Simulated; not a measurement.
# The network of 75SiO₂–12Al₂O₃–12CaO (mol %) glass

A 75SiO₂–12Al₂O₃–12CaO (mol %) glass at 2.61 g/cm³. 100 atoms were held at 4500 K as a melt, then quenched to 300 K at 10 K/ps, with the pair potential of Pedone and co-workers (2006). After that the atoms were relaxed with PBE in the fixed cell.

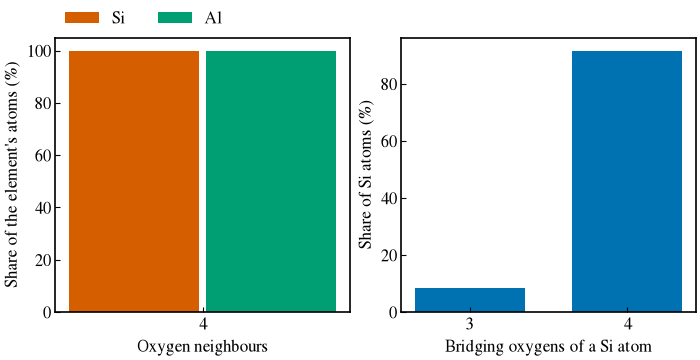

All 24 Si atoms have four oxygen neighbours. All 8 Al atoms have four oxygen neighbours. Bonds to Ca aren't counted here. An oxygen bridges where it is bound to two or more Si or Al atoms: 62 of the 64 oxygens do, 2 hang on one such atom. On average a Si atom has 3.92 bridging oxygens. Neighbouring units (each a Si or Al atom with its oxygens) share one corner each, never an edge.

Unless a measurement is named, the values are calculated.

Measured cost: 72 s on 4 threads of Intel Xeon 6975P-C (Granite Rapids), shared host (relaxation of atoms, PBE, CaAl2Si6O16, 100 atoms, k-mesh 1×1×1, cutoff 420 eV).
